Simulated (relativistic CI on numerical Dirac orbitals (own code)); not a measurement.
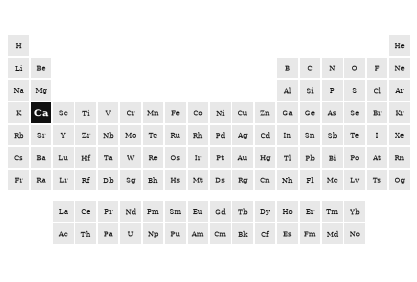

Figure 1. The place of calcium in the periodic table.

Run report: Ca³⁺, relativistic CI calculation

Ca³⁺. Level asked for: Dirac-Coulomb-Breit CI, KLI orbitals optimised for each configuration, model QED (radiative potential, 1s self-energy scaled to tabulated hydrogen-like ionisation energies), numerical settings as typed (relativistic CI on numerical Dirac orbitals, in-house).

### Input file
```
atom Ca  Z=20  charge=3  electrons=17
nucleus A=40  rms_radius_fm=3.4776
hamiltonian dirac-coulomb  breit=on  qed=on  c_scale=1
orbitals kli  potential=per-configuration
slater_scale 1
correlation none
mixing on
grid step=0.0125 r_max=25.7
scf mixing=0.4 start=green max_iterations=61 tolerance=2e-08 node_fill=0.05
configurations
  [Ne] 3s2 3p5
  [Ne] 3s 3p6
  [Ne] 3s2 3p4 3d
  [Ne] 3s2 3p3 3d2
  [Ne] 3s 3p5 2d
end
```

Hardware: 1 CPU thread, shared host.

The run was one of a batch that the task file lists, launched with:
```bash
python <driver script> task.json out
```

The program writes its results to a structured record and prints no log; tables and figures of this report are taken from that record.

### What the run reported

```tsv
quantity	value
outcome	refused by the program
```

### Diagnosis

This input holds a deliberate fault: configuration. The program refused the input; the driver noted: configuration [Ne] 3s 3p5 2d: l must be smaller than n.
